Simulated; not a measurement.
# CH$_{7}$BGaNO: what the fields show

The calculation's input:

```
crystal:
  periodic: [false, false, false]
  atoms:
    - {symbol: C, position_ang: [-1.381323, -0.620232, 1.189088]}
    - {symbol: B, position_ang: [-0.282138, -0.061922, 0.221377]}
    - {symbol: O, position_ang: [0.770323, -0.903550, -0.266841]}
    - {symbol: N, position_ang: [-0.062252, 1.185342, -0.333563]}
    - {symbol: Ga, position_ang: [1.516453, 0.834010, -1.353967]}
    - {symbol: H, position_ang: [-0.936691, -1.007009, 2.112211]}
    - {symbol: H, position_ang: [-1.927622, -1.451471, 0.730823]}
    - {symbol: H, position_ang: [-2.111565, 0.140779, 1.468199]}
    - {symbol: H, position_ang: [0.822658, -1.822471, -0.009039]}
    - {symbol: H, position_ang: [-0.632731, 1.995600, -0.182231]}
    - {symbol: H, position_ang: [2.893268, 1.201375, -0.698841]}
    - {symbol: H, position_ang: [1.331620, 0.509539, -2.877217]}
basis:
  gaussian: {orbitals: def2-TZVPP}
hamiltonian: {xc: pbe0, dispersion: d4}
output: {orbitals: {seedname: orbitals}}
```

Run with:

```sh
dft run in.yaml --threads 4 --pin off --events-out ev --progress --plain --max-ram 10444MiB
```

Geometry: PBE0-D4/def2-TZVP.

All numbers below come from RKS PBE0-D4/def2-TZVPP.

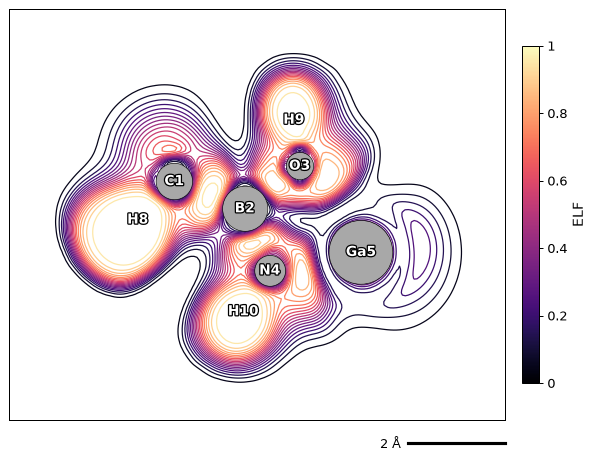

Figure 1. ELF on the plane of atoms O3, Ga5 and N4. Grey discs cover the atomic cores.

**Interpret the plot.**

The section cuts through C, B, O, N, Ga and H sites.
B–N (1.38 Å): the ELF peaks at about 0.90 between the atoms (a short, strongly polar bond).
B–O (1.43 Å): the ELF peaks at about 0.90 between the atoms (a polar covalent bond).
C–B (1.57 Å): the ELF peaks at about 1 between the atoms (a covalent bond).
Ga–N (1.91 Å): the ELF peaks at about 0.90 in the valence shell of N, 0.6 Å from its nucleus, and is about 0.35 at the midpoint.
Ga–O (2.18 Å): the ELF peaks at about 0.85 in the valence shell of O, 0.6 Å from its nucleus, and is about 0.15 at the midpoint.

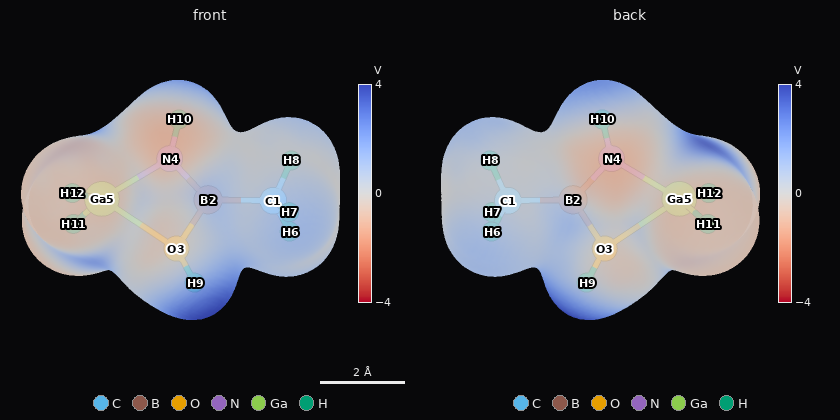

Figure 2. The electrostatic potential painted on the density surface at 0.004 e/bohr³, seen from the front and from behind; the colour scale runs from red (negative) to blue (positive).

**Where is the surface potential most negative and most positive?**

The most negative region (about −1.1 V) lies over N4, the most positive (about +3.9 V) over H9. N4 is a likely acceptor of a hydrogen bond.

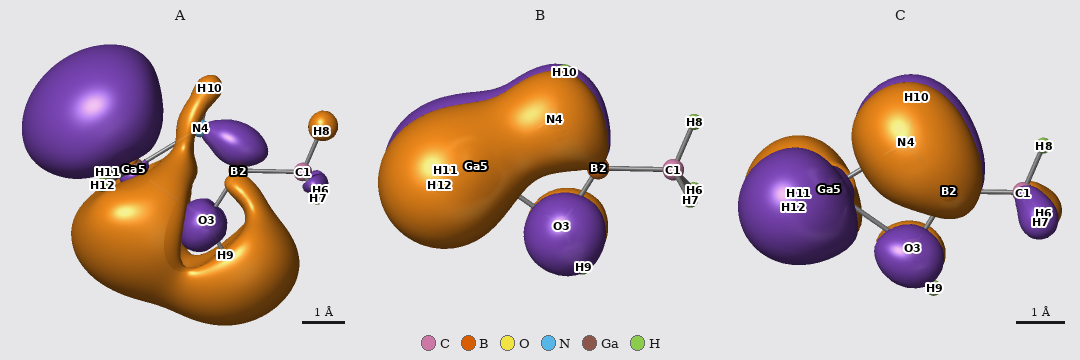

Figure 3. Three frontier orbitals at ±0.06 Å⁻³ᐟ² (orange and purple are the two phases), in no order.

**Order the three orbitals by energy and name them.**

B is the HOMO−1 (−8.28 eV). Its weight (Hirshfeld) is mainly on Ga5 (about 30 %), H11 (about 20 %), H12 (about 20 %), N4 (about 15 %) and O3 (about 10 %). C is the HOMO (−7.15 eV). By Hirshfeld shares it lies mainly on N4 (about 45 %), Ga5 (about 15 %), B2 (about 10 %), H11 (about 10 %) and H12 (about 10 %). A is the LUMO (−0.22 eV). By Hirshfeld shares it lies mainly on Ga5 (about 60 %), H9 (about 10 %) and O3 (about 10 %).

**What is the HOMO–LUMO gap?**

6.93 eV between the orbital energies.

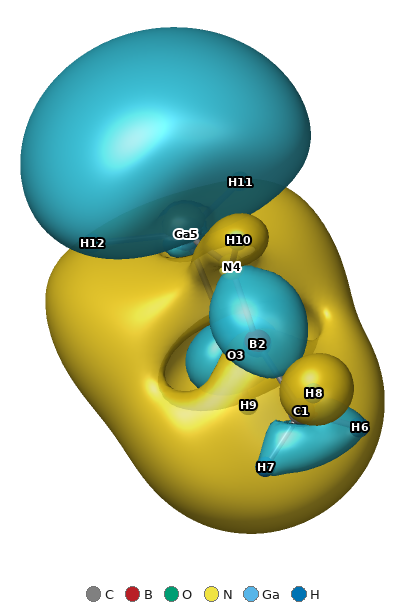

Figure 4. One frontier orbital at ±0.04 Å⁻³ᐟ² (yellow and cyan are the two phases), seen at an oblique angle.

**Which orbital is it: HOMO or LUMO?**

The LUMO, at −0.22 eV. By Hirshfeld shares it lies mainly on Ga5 (about 60 %), H9 (about 10 %) and O3 (about 10 %).

The PBE0-D4/def2-TZVPP single point behind this (12 atoms in its input) took 3 s of wall time on 4 threads of Arm Neoverse V2. The host was shared with other jobs. The program was a development build.
